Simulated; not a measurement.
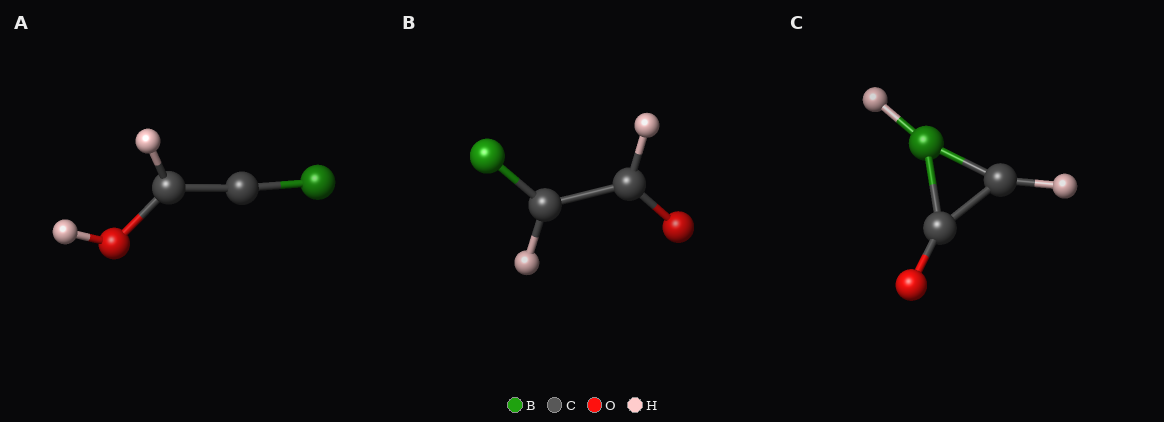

3 stationary structures of one formula. State: neutral, doublet. Geometries: PBE0-D4/def2-TZVP. Electronic energies: ωB97M-V/def2-TZVPP, without zero-point energy. No frequency run is at hand to confirm each as a minimum.

### Which structure is the most stable?

C is lowest (Cs); B lies 46.1 kcal/mol above it (Cs), A lies 59.7 kcal/mol above it (Cs).

Time and hardware: 3 timed runs behind this (wB97M-V/def2-TZVPP; inputs of 6 atoms) needed 2.8 to 3.8 s of wall time each, on 2 threads of AMD EPYC 9B45. The hosts were shared, and the program was a development build.
